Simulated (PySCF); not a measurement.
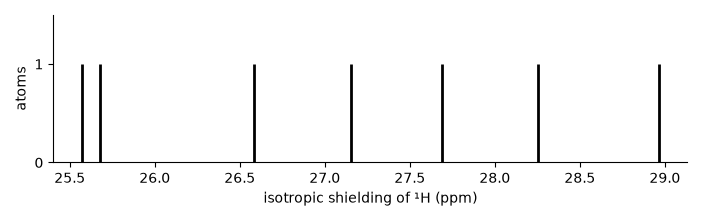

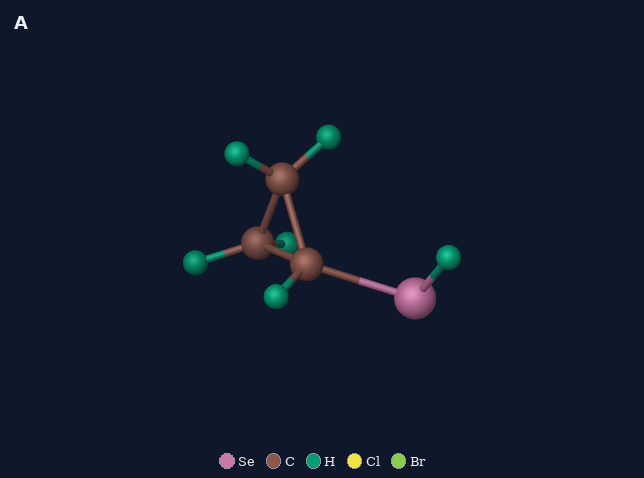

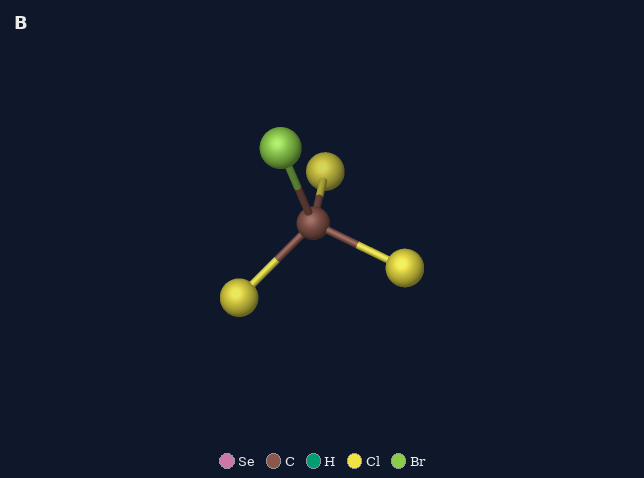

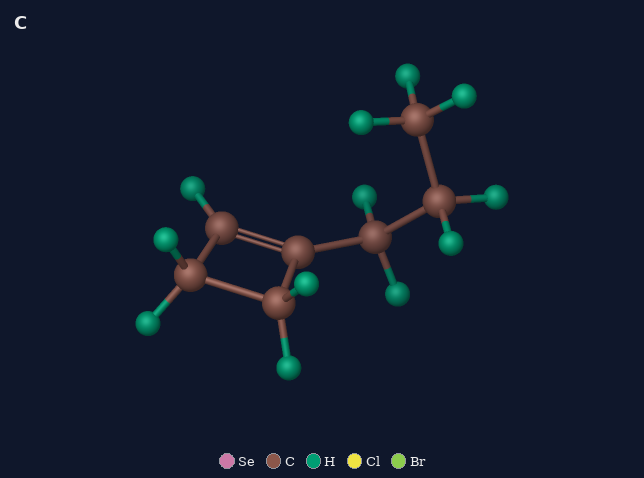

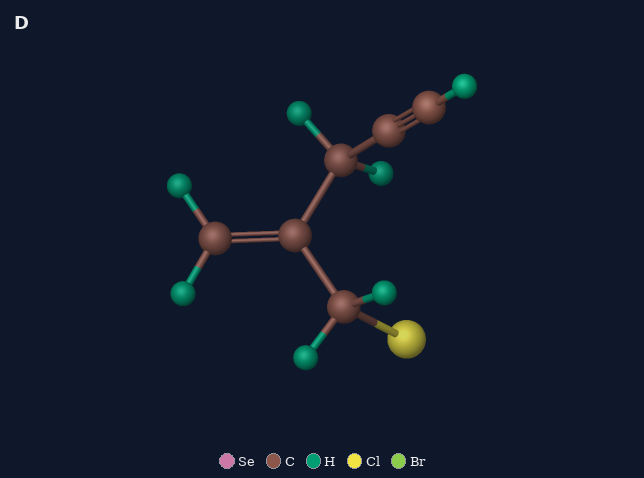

The sticks are computed shieldings of one of the molecules, for one fixed geometry (PBE0-D3(BJ)/def2-SVP) without averaging over rotations. Low shielding means a high chemical shift. Method: GIAO PBE0/pcSseg-1 NMR shielding, non-relativistic, IEF-PCM dichloromethane (PySCF 2.14.0).

Question: Match the spectrum to a structure.

Answer: D, `C#CCC(=C)CCl`. Its 7 H atoms give lines at 25.57, 25.68, 26.59, 27.16, 27.69, 28.25, 28.96 ppm.

Run times: 4 timed runs behind this (PBE0/pcSseg-1 NMR shielding; inputs of 5 to 19 atoms) needed 19 to 68 s of wall time each, on one thread (processor not recorded).
